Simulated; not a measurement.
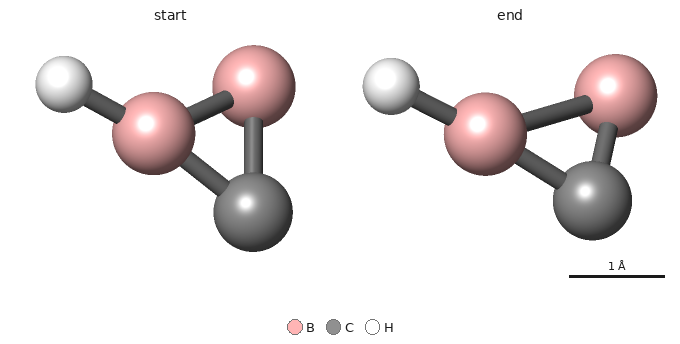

The structure of CHB₂ (multiplicity 2) before (left) and after (right) a relaxation, at one scale.

A ball-and-stick model, seen at a tilt.

It is one of the separated reactants of a reaction.

Theory: UKS PBE-D4/def2-SVP. Set-up: force threshold 0.03 eV/Å; at most 250 steps.

Question: Describe what moved and what it gained.

Answer: The atom that moves furthest after the best rigid fit is a B atom (0.27 Å). Largest moves by element: B 0.27 Å, H 0.18 Å, C 0.14 Å. Some distances before and after: B–B 1.580 → 1.901 Å, B–C 1.528 → 1.398 Å, B–H 1.150 → 1.198 Å, B–C 1.368 → 1.396 Å. Among the angles between lasting bonds that change: B–C–B 65.8° → 85.7°, B–B–C 61.9° → 47.2°, B–B–H 130.2° → 138.9°. Over 5 geometry steps the energy falls by 84.2 kJ/mol. Largest force component: 3.9 eV/Å at the start, 0.015 eV/Å at the end. Cost: 4.3 s on 2 threads of Arm Neoverse V1 (shared host).
